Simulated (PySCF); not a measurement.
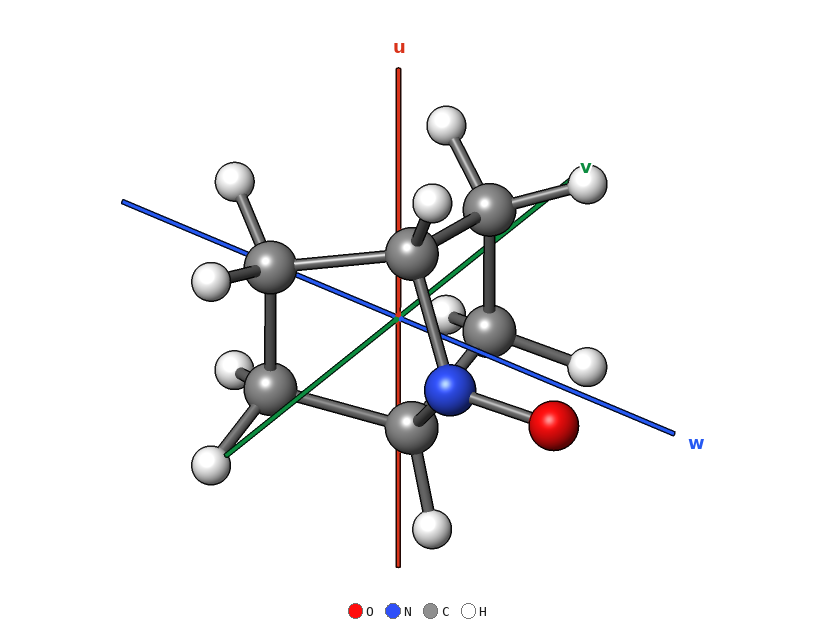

The lines u, v and w are the principal axes of the g tensor. The species is neutral and a spin doublet. Computed geometry: PBE0-D3(BJ)/def2-SVP optimisation. No frequency run is at hand to confirm it as a minimum. Method: UKS B3LYP, IGLO-III on C N O, pcH-1 on H, non-relativistic, mean-field spin-orbit, GIAO (PySCF 2.14.0).

**Along which axis does g lie farthest from the free-electron value?**

Along w: the shift is 8087 ppm.

Give the principal values and shifts.

```tsv
axis	g	shift (ppm)
u	2.00592	3598
v	2.00200	−317
w	2.01041	8087
```

Cost: the PySCF run behind this (18 atoms in its input) took 2 min (wall time) on one thread (processor not recorded).
